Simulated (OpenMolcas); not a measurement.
# A workflow on CH4F2NSi (SMILES [CH2][Si](N)(F)F), part 3 of 4

OpenMolcas 26.06. The steps go on from the part before.

## (5) The excited states at CASSCF(7,7)/ANO-R1 (sfX2C, RICD fitting, 3 states averaged) (run 4)

step4.inp

```
* CH4F2NSi CASSCF

&GATEWAY
  COORD
  9
  angstrom
  C       -0.763100       1.160900      -0.667300
  Si       0.513100      -0.062600      -0.222300
  N        0.040900      -1.027100       1.079700
  F        0.867500      -0.865400      -1.552600
  F        1.891100       0.605000       0.209000
  H       -1.341000       1.694200       0.079700
  H       -0.975600       1.430100      -1.696400
  H       -0.863600      -1.465700       1.112900
  H        0.719500      -1.515700       1.640200
  BASIS=ANO-R1
  GROUP=NoSym
  RICD

&SEWARD

&RASSCF
  FILEORB=$CurrDir/step2.RasOrb
  SPIN=2
  NACTEL=7 0 0
  INACTIVE=21
  RAS2=7
  CIROOT=3 3 1
  ORBLISTING=Nothing
  ORBAPPEAR=Compact

&RASSI
  NROFJOBIPHS=1 all
```

Launch:

```console
$ export MOLCAS_MEM=1860
$ pymolcas step4.inp > step4.log
```

Log:

```text
--- Start Module: gateway ---

                                              &GATEWAY

                       available to each process: 1.9 GB of memory, 1 thread

++    Symmetry information:
      ---------------------

                    Character Table for C1

                             E
                    a        1  x, y, xy, Rz, z, xz, Ry, yz, Rx, I
--

++    Basis set information:
      ----------------------

      Basis set label: C.ANO-R...3S2P1D.

      Electronic valence basis set:
      ------------------
      Associated Effective Charge   6.000000 au
      Associated Actual Charge      6.000000 au
      Nuclear Model: Finite nucleus - Gaussian distribution
        Gaussian exponent, Xi/bohr**(-2):  6.80775E+08

      Shell  nPrim  nBasis  Cartesian Spherical Contaminant
         s      12       3        X
         p       7       2        X
         d       3       1                 X

      Basis set label: SI.ANO-R...4S3P1D.

      Electronic valence basis set:
      ------------------
      Associated Effective Charge  14.000000 au
      Associated Actual Charge     14.000000 au
      Nuclear Model: Finite nucleus - Gaussian distribution
        Gaussian exponent, Xi/bohr**(-2):  4.34677E+08

      Shell  nPrim  nBasis  Cartesian Spherical Contaminant
         s      16       4        X
         p      11       3        X
         d       7       1                 X

      Basis set label: N.ANO-R...3S2P1D.

      Electronic valence basis set:
      ------------------
      Associated Effective Charge   7.000000 au
      Associated Actual Charge      7.000000 au
      Nuclear Model: Finite nucleus - Gaussian distribution
        Gaussian exponent, Xi/bohr**(-2):  6.28656E+08

      Shell  nPrim  nBasis  Cartesian Spherical Contaminant
         s      13       3        X
         p       8       2        X
         d       4       1                 X

      Basis set label: F.ANO-R...3S2P1D.

      Electronic valence basis set:
      ------------------
      Associated Effective Charge   9.000000 au
      Associated Actual Charge      9.000000 au
      Nuclear Model: Finite nucleus - Gaussian distribution
        Gaussian exponent, Xi/bohr**(-2):  5.35469E+08

      Shell  nPrim  nBasis  Cartesian Spherical Contaminant
         s      13       3        X
         p       8       2        X
         d       4       1                 X

      Basis set label: H.ANO-R...2S1P.

      Electronic valence basis set:
      ------------------
      Associated Effective Charge   1.000000 au
      Associated Actual Charge      1.000000 au
      Nuclear Model: Finite nucleus - Gaussian distribution
        Gaussian exponent, Xi/bohr**(-2):  2.12482E+09

      Shell  nPrim  nBasis  Cartesian Spherical Contaminant
         s       7       2        X
         p       4       1        X
--

++    Molecular structure info:
      -------------------------

                    ************************************************
                    **** Cartesian Coordinates / bohr, angstrom ****
                    ************************************************

     Center  Label                x              y              z                     x              y              z
        1      C1              -1.442050       2.193783      -1.261014             -0.763100       1.160900      -0.667300
        2      SI2              0.969618      -0.118297      -0.420086              0.513100      -0.062600      -0.222300
        3      N3               0.077290      -1.940938       2.040337              0.040900      -1.027100       1.079700
[... 5 lines of this table left out ...]
        9      H9               1.359658      -2.864258       3.099529              0.719500      -1.515700       1.640200

                    ***************************************
                    *    InterNuclear Distances / bohr    *
                    ***************************************

               1 C1            2 SI2           3 N3            4 F4            5 F5            6 H6
    1 C1       0.000000
    2 SI2      3.445144        0.000000
    3 N3       5.504837        3.189350        0.000000
    4 F4       5.191936        3.011601        5.222766        0.000000
[... 4 lines of this table left out ...]
    9 H9       7.242077        4.481085        1.902334        6.163743        5.317606        7.787937

               7 H7            8 H8            9 H9
    7 H7       0.000000
    8 H8       7.627186        0.000000
    9 H9       9.000335        3.154626        0.000000

                    *******************************************
                    *    InterNuclear Distances / angstrom    *
                    *******************************************

               1 C1            2 SI2           3 N3            4 F4            5 F5            6 H6
    1 C1       0.000000
    2 SI2      1.823092        0.000000
    3 N3       2.913034        1.687731        0.000000
    4 F4       2.747454        1.593670        2.763769        0.000000
[... 4 lines of this table left out ...]
    9 H9       3.832342        2.371288        1.006672        3.261712        2.813956        4.121199

               7 H7            8 H8            9 H9
    7 H7       0.000000
    8 H8       4.036133        0.000000
    9 H9       4.762772        1.669356        0.000000

[... 66 lines left out ...]
      Nuclear repulsion energy =  250.66971138
[... 39 lines left out ...]
      weights                                0.333 0.333 0.333
[... 27 lines left out ...]
                                         RASSCF iterations: Energy and convergence statistics
[... 9 lines left out ...]
      Convergence after  5 iterations
[... 7 lines left out ...]
      Note: transformation to natural orbitals
[... 2 lines left out ...]
      printout of CI-coefficients larger than  0.05 for root  1
      energy=    -583.569904
      conf/sym  1111111     Coeff  Weight
[... 6 lines left out ...]
      printout of CI-coefficients larger than  0.05 for root  2
      energy=    -583.381238
      conf/sym  1111111     Coeff  Weight
[... 5 lines left out ...]
      printout of CI-coefficients larger than  0.05 for root  3
      energy=    -583.321697
      conf/sym  1111111     Coeff  Weight
[... 5 lines left out ...]
      Natural orbitals and occupation numbers for root  1
[... 2 lines left out ...]
      Natural orbitals and occupation numbers for root  2
[... 2 lines left out ...]
      Natural orbitals and occupation numbers for root  3
[... 3 lines left out ...]
      *                                                    Final results                                                     *
[... 2 lines left out ...]
++    Final optimization conditions:
[... 3 lines left out ...]
      RASSCF energy for state  3                   -583.32169745
[... 9 lines left out ...]
      Final state energy(ies):
[... 2 lines left out ...]
::    RASSCF root number  1 Total energy:   -583.56990376
::    RASSCF root number  2 Total energy:   -583.38123799
::    RASSCF root number  3 Total energy:   -583.32169745
      Von Neumann Entropy (Root   1) =  0.68978
[... 28 lines left out ...]
      Dipole Moment (debye):
[... 68 lines left out ...]
      Von Neumann Entropy (Root   2) =  0.74661
[... 28 lines left out ...]
      Dipole Moment (debye):
[... 68 lines left out ...]
      Von Neumann Entropy (Root   3) =  0.71975
[... 28 lines left out ...]
      Dipole Moment (debye):
[... 66 lines left out ...]
--

      Average orbitals are written to the RASORB file
      Natural orbitals for root   1 are written to the RASORB.1 file
      Natural orbitals for root   2 are written to the RASORB.2 file
      Natural orbitals for root   3 are written to the RASORB.3 file
      Spin density orbitals for root   1 are written to the SPDORB.1 file
      Spin density orbitals for root   2 are written to the SPDORB.2 file
      Spin density orbitals for root   3 are written to the SPDORB.3 file

--- Stop Module: rasscf /rc=_RC_ALL_IS_WELL_ ---
           step4.RasOrb.3 step4.rasscf.h5 step4.SpdOrb.1 step4.SpdOrb.2 step4.SpdOrb.3 xmldump
--- Module rasscf spent 4 seconds ---

--- Start Module: rassi ---

                                               &RASSI

                       available to each process: 1.9 GB of memory, 1 thread

      ********************************************************************************
      *                             General data section                             *
      ********************************************************************************

   Specific data for JOBIPH file JOBIPH
   -------------------------------------

   Header from SEWARD:

   CASSCF title (first line only):
       (No title given)

  STATE IRREP:                1
  SPIN MULTIPLICITY:          2
  ACTIVE ELECTRONS:           7
  MAX RAS1 HOLES:             0
  MAX RAS3 ELECTRONS:         0
  NR OF CONFIG:             784

   The following data are common to all the states:
   ------------------------------------------------
   (note: frozen counts as inactive, deleted as secondary)

      Nr of irreps: 1

                 Total     No./Irrep
      Irrep                  1
                             a

      INACTIVE      21      21
      ACTIVE         7       7
      SECONDARY     66      66
      BASIS         94      94

      RAS1           0       0
      RAS2           7       7
      RAS3           0       0

        MATRIX ELEMENTS WILL BE COMPUTED FOR THE FOLLOWING ONE-ELECTRON OPERATORS, UNLESS ZERO BY SYMMETRY.
   (Herm=Hermitian, Anti=Antihermitian, Sing=Singlet operator, Trip=Triplet operator)
     MLTPL  0   1 (HERMSING)     MLTPL  1   1 (HERMSING)     MLTPL  1   2 (HERMSING)
     MLTPL  1   3 (HERMSING)     MLTPL  2   1 (HERMSING)     MLTPL  2   2 (HERMSING)
     MLTPL  2   3 (HERMSING)     MLTPL  2   4 (HERMSING)     MLTPL  2   5 (HERMSING)
     MLTPL  2   6 (HERMSING)     VELOCITY   1 (ANTISING)     VELOCITY   2 (ANTISING)
     VELOCITY   3 (ANTISING)     ANGMOM     1 (ANTISING)     ANGMOM     2 (ANTISING)
     ANGMOM     3 (ANTISING)     MLTPV  2   1 (ANTISING)     MLTPV  2   2 (ANTISING)
     MLTPV  2   3 (ANTISING)     MLTPV  2   4 (ANTISING)     MLTPV  2   5 (ANTISING)
     MLTPV  2   6 (ANTISING)

       EIGENSTATES OF A SPIN-FREE HAMILTONIAN WILL BE COMPUTED BASED ON:

  A Hamiltonian matrix computed by RASSI.

  Nr of states:                    3

   State:        1   2   3
  JobIph:        1   1   1
 Root nr:        1   2   3

  HAMILTONIAN MATRIX FOR THE ORIGINAL STATES:

  Diagonal, with energies
   -583.56990376   -583.38123799   -583.32169745

      OVERLAP MATRIX FOR THE ORIGINAL STATES:

  Diagonal, with elements
      1.00000000      1.00000000      1.00000000

::    RASSI State    1     Total energy:    -583.56990375670250
::    RASSI State    2     Total energy:    -583.38123798634990
::    RASSI State    3     Total energy:    -583.32169745272415

      ****************************************************************************************************
      *                                         Spin-free section                                        *
      *                 Note: index according to input order, order according to energy.                 *
      ****************************************************************************************************

  SPIN-FREE ENERGIES:
  (Shifted by EMIN (a.u.) =       -583.5699037567)

 SF State       Relative EMIN(au)   Rel lowest level(eV)    D:o, cm**(-1)

     1             0.0000000000        0.0000000000              0.0000
     2             0.1886657704        5.1338571485          41407.3504
     3             0.2482063040        6.7540376062          54474.9871

++ Dipole transition strengths (spin-free states):
   -----------------------------------------------
     for osc. strength at least  1.00000000E-05

      From   To        Osc. strength     Einstein coefficients Ax, Ay, Az (sec-1)    Total A (sec-1)
     -----------------------------------------------------------------------------------------------
         1    2       8.33569331E-03  4.23662469E+06  5.29295165E+06  3.62657787E+03  9.53320291E+06
         2    3       1.54304738E-03  5.47833506E+03  6.23163744E+03  1.64048224E+05  1.75758197E+05
     -----------------------------------------------------------------------------------------------
--

++ Velocity transition strengths (spin-free states):
   -------------------------------------------------
     for osc. strength at least  1.00000000E-05

      From   To        Osc. strength     Einstein coefficients Ax, Ay, Az (sec-1)    Total A (sec-1)
     -----------------------------------------------------------------------------------------------
         1    2       8.94940240E-03  4.14040530E+06  6.09451650E+06  1.55942821E+02  1.02350777E+07
         2    3       1.96056909E-03  8.62806935E+03  1.97955486E+03  2.12707676E+05  2.23315300E+05
     -----------------------------------------------------------------------------------------------
--

++ Length and velocity gauge comparison (spin-free states):
   --------------------------------------------------------

 --------------------------------------------------
 A comparison between the dipole oscillator strengths in
 length and velocity gauge will be performed

     All dipole oscillator differences above the tolerance of   1.00000000E-01  will be printed

 Due to basis set deficiency these oscillator may be problematic

 The tolerance is defined as ABS(1-O_l/O_v)
 O_l : dipole oscillator strength in length gauge
 O_p : dipole oscillator strength in velocity gauge
 --------------------------------------------------

  Problematic transitions have been found

      From   To       Difference (%) Osc. st. (len.) Osc. st. (vel.)
     ---------------------------------------------------------------
         2    3            21.295945  1.54304738E-03  1.96056909E-03
     ---------------------------------------------------------------

 Number of problematic transitions =                     1

--

 Electric-dipole - electric-octupole not included
 Electric-dipole - magnetic-quadrupole not included

      ****************************************************************************************************
      *                                    Special properties section                                    *
      ****************************************************************************************************

--- Stop Module: rassi /rc=_RC_ALL_IS_WELL_ ---

.##################.
.# Happy landing! #.
.##################.

    Timing: Wall=13.49 User=12.55 System=0.79
```

Wall time 14 s (1 thread of Intel Xeon Platinum 8259CL at 2.50GHz (Skylake/Cascade Lake), shared host); peak memory 0.084 GiB.

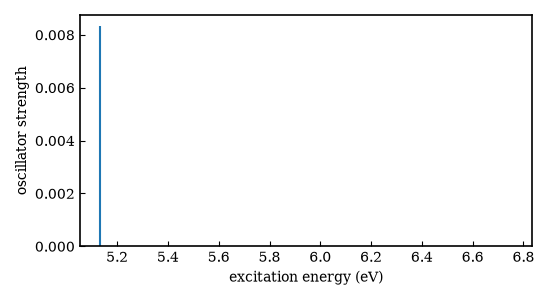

Vertical excitations as sticks.

The roots found:

| excited state | energy (eV) | strength |
| --- | --- | --- |
| 1 | 5.134 | 0.0083 |
| 2 | 6.754 | 0.0000 |

## (6) The singlet cation: the energy at MC-PDFT[ftLSDA](6,7)/ANO-R1 (sfX2C, RICD fitting) (run 5)

step5.input

```
&GATEWAY
Coord
9
angstrom
C       -0.763100       1.160900      -0.667300
Si       0.513100      -0.062600      -0.222300
N        0.040900      -1.027100       1.079700
F        0.867500      -0.865400      -1.552600
F        1.891100       0.605000       0.209000
H       -1.341000       1.694200       0.079700
H       -0.975600       1.430100      -1.696400
H       -0.863600      -1.465700       1.112900
H        0.719500      -1.515700       1.640200
Basis=ANO-R1
Group=NoSym
RICD
&SEWARD
&RASSCF
FileOrb=$CurrDir/step2.RasOrb
Spin=1
Nactel=6 0 0
Inactive=21
Ras2=7
OrbListing=Nothing
OrbAppear=Compact
&MCPDFT
KSDFT=FT:LSDA
```

Launch:

```console
$ export MOLCAS_MEM=1860
$ pymolcas step5.input > step5.log
```

Log (excerpt; [...] marks lines left out):

```text
[...]
      Basis functions           94
[...]
      Number of active orbitals                  7
[...]
      Spin quantum number                      0.0
[...]
      Active orbitals                            7
[...]
      Number of CSFs                           490
[...]
      Number of root(s) required                 1
[...]
      Convergence after 17 iterations
[...]
      Natural orbitals and occupation numbers for root  1
      sym 1:   1.966770   1.979892   1.983905   0.020358   0.018409   0.013385   0.017280
      ************************************************************************************************************************
      *                                                    Final results                                                     *
[...]
::    RASSCF root number  1 Total energy:   -583.24131342
[...]
      Total electronic charge=   48.000000
      Total            charge=    1.000000
[...]
      Dipole Moment (debye):
      Origin of the operator (angstrom)=    0.5802   -0.0730   -0.2447
                   X= -7.7674E+00               Y=  3.9688E+00               Z=  1.2739E-02           Total=  8.7226E+00
      Center of Charge (angstrom)
[...]
::    MCPDFT root number  1 Total energy:   -582.89230401
[...]
```

Run time: 16 s. Hardware: 1 thread of Intel Xeon Platinum 8259CL at 2.50GHz (Skylake/Cascade Lake), shared host; peak memory 0.086 GiB.

## (7) The vertical excitations at RASSCF(7,11)/ANO-R1 (sfX2C, RICD fitting, 3 states averaged) (run 6)

step6.inp

```
&gateway
coord
9
angstrom
C       -0.763100       1.160900      -0.667300
Si       0.513100      -0.062600      -0.222300
N        0.040900      -1.027100       1.079700
F        0.867500      -0.865400      -1.552600
F        1.891100       0.605000       0.209000
H       -1.341000       1.694200       0.079700
H       -0.975600       1.430100      -1.696400
H       -0.863600      -1.465700       1.112900
H        0.719500      -1.515700       1.640200
basis
ANO-R1
group
NoSym
ricd
&seward
&rasscf
fileorb
$CurrDir/step2.RasOrb
spin
2
nactel
7 1 1
inactive
21
ras1
2
ras2
4
ras3
5
ciroot
3 3 1
orblisting
Nothing
orbappear
Compact
```

Launch:

```console
$ export MOLCAS_MEM=1860
$ pymolcas step6.inp > step6.log
```

Log (excerpt; [...] marks lines left out):

```text
--- Start Module: gateway ---
[...]
--- Stop Module: gateway /rc=_RC_ALL_IS_WELL_ ---
[...]
      Basis functions           94
[...]
      Number of active orbitals                 11
[...]
      Spin quantum number                      0.5
[...]
      Active orbitals                           11
[...]
      Number of CSFs                           610
[...]
      Number of root(s) required                 3
[...]
      Convergence after158 iterations
[...]
      Natural orbitals and occupation numbers for root  1
      sym 1:   1.992038   1.992755   1.977831   0.991038   0.017871   0.008702   0.004122   0.005416   0.005518   0.002890
               0.001819
      Natural orbitals and occupation numbers for root  2
      sym 1:   1.989432   1.991009   0.996309   1.964143   0.010855   0.023329   0.007837   0.002936   0.004572   0.003515
               0.006064
      Natural orbitals and occupation numbers for root  3
      sym 1:   1.993619   1.007202   1.975800   1.970336   0.017081   0.020406   0.004434   0.001147   0.003328   0.000590
               0.006058
[...]
::    RASSCF root number  1 Total energy:   -583.58249503
::    RASSCF root number  2 Total energy:   -583.39391620
::    RASSCF root number  3 Total energy:   -583.32570654
[...]
```

It took 98 s on 1 thread of Intel Xeon Platinum 8259CL at 2.50GHz (Skylake/Cascade Lake), shared host; peak memory 0.084 GiB.

The roots found:

| excited state | energy (eV) |
| --- | --- |
| 1 | 5.131 |
| 2 | 6.988 |

(Continued in part 4 of 4.)
